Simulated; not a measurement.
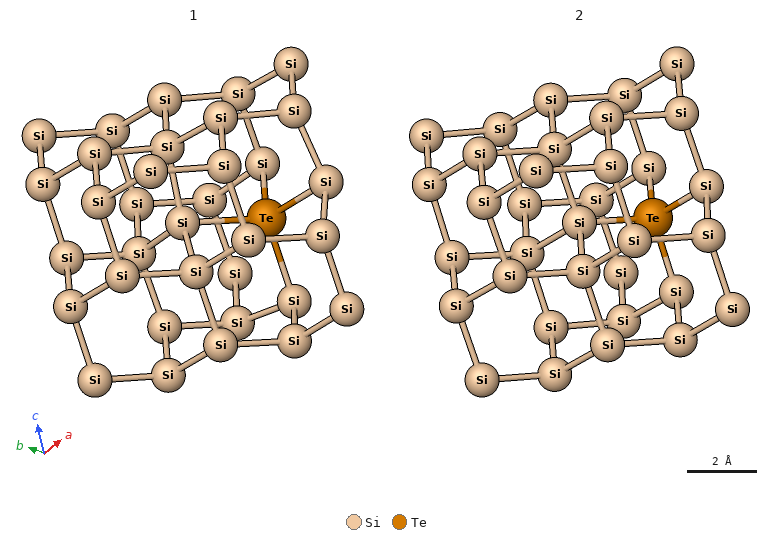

Two geometries of a defect cell of composition Si₁₂₇Te, drawn at one scale. One is the start of a relaxation, the other its converged end. Style: ball-and-stick. Shown: the atoms within 5.8 Å of the atom that moves most (axes of the cell of the calculation (origin shifted)), slightly off an axis.

All numbers below come from DFT, PBEsol, PAW, plane waves. (plane-wave cutoff 420 eV; k-point mesh 1 × 1 × 1; mesh shifted by (0.25, 0.25, 0.25); collinear spin; atoms relaxed in a fixed cell; force threshold 0.03 eV/Å; at most 80 steps)

### Which geometry has the lower energy?

Structure 1 is the relaxed one. The atoms of the start lie slightly off their symmetric places, so part of the fall in energy undoes that. A Si atom moves most: 0.34 Å along [−3 1 1]. By element the largest moves are Si 0.34 Å, Te 0.03 Å. The cell doesn't change. Among the contacts that change: Si–Te 2.352 → 2.667 Å, Si–Te 2.384 → 2.649 Å, Si–Si 2.401 → 2.331 Å, Si–Si 2.286 → 2.351 Å. Bond angles that change, for instance: Si–Si–Si 110.3° → 101.2°, Si–Si–Te 109.0° → 100.8°, Si–Si–Si 109.1° → 101.2°. The energy falls by 2.811 eV per cell of the calculation in 4 geometry steps. The largest force component goes from 2.7 to 0.024 eV/Å. The program noted that the starting moments weren't kept. Cost: 23 s on 1 × NVIDIA GB300 Max-Q with 8 threads of Arm Neoverse-V2, peak memory 2.8 GiB.
